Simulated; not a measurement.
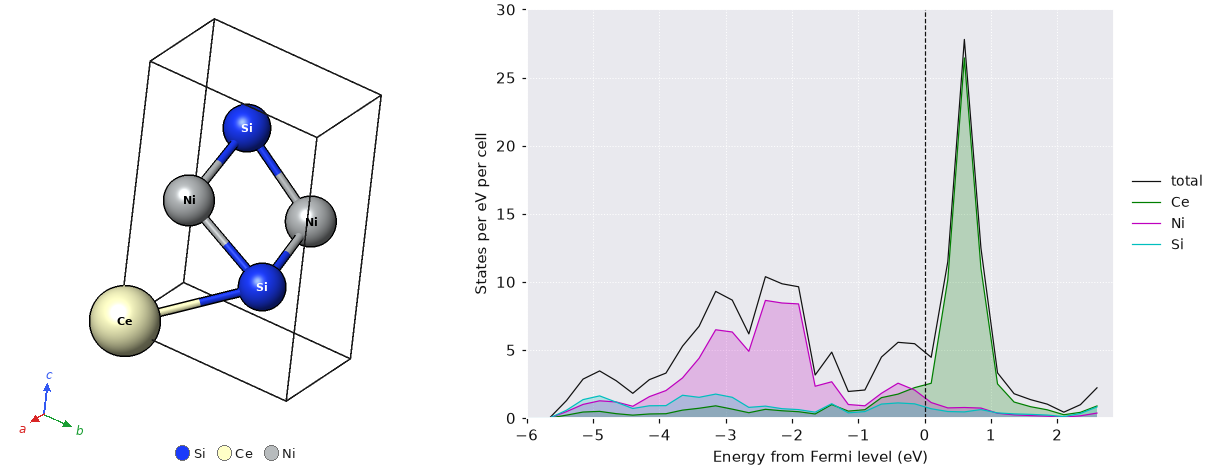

Density of states, beside the structure. Energies are counted from the Fermi level. The partial curves are projected on Löwdin-orthogonalised atomic shells.

System: CeSi$_{2}$Ni$_{2}$, space group P1 (No. 1), 5 atoms in the cell, a cell with substituted atoms; a = 3.89 Å, b = 3.84 Å, c = 5.66 Å, α = 69.71°, β = 67.75°, γ = 88.26°.

Computed with an electronic-structure code: DFT with PBE, PAW plane waves, spin-polarised, 5×5×4 k mesh, 420 eV cutoff, Fermi-Dirac smearing of 0.1 eV.

Metal or insulator, and how many states lie at the Fermi level?

It is a metal. The density of states at the Fermi level isn't well fixed here: it changes fast, and within 0.3 eV it runs from 4.5 to 10 per eV and cell.

Where is the tallest peak in the window, and which states make it?

The tallest peak in the window is at 0.6 eV; by projected weight it is Ce almost alone.

The run may have settled in a state above the lowest, so this need not be the ground state. The structure was built from a prototype or by substitution, so it need not be a known phase. The cell is at 16 GPa in this functional.

Cost: the run behind this (5 atoms in its input) needed 1.7 min (wall time) on one thread of Arm Neoverse V1, with a peak memory of 0.48 GiB. Command: `dft run input.yaml --threads 1 --pin off --max-ram 2560MiB --backend cpu --events-out ev --progress --plain --runs-dir out`. The host was shared with other jobs. The program was a development build.
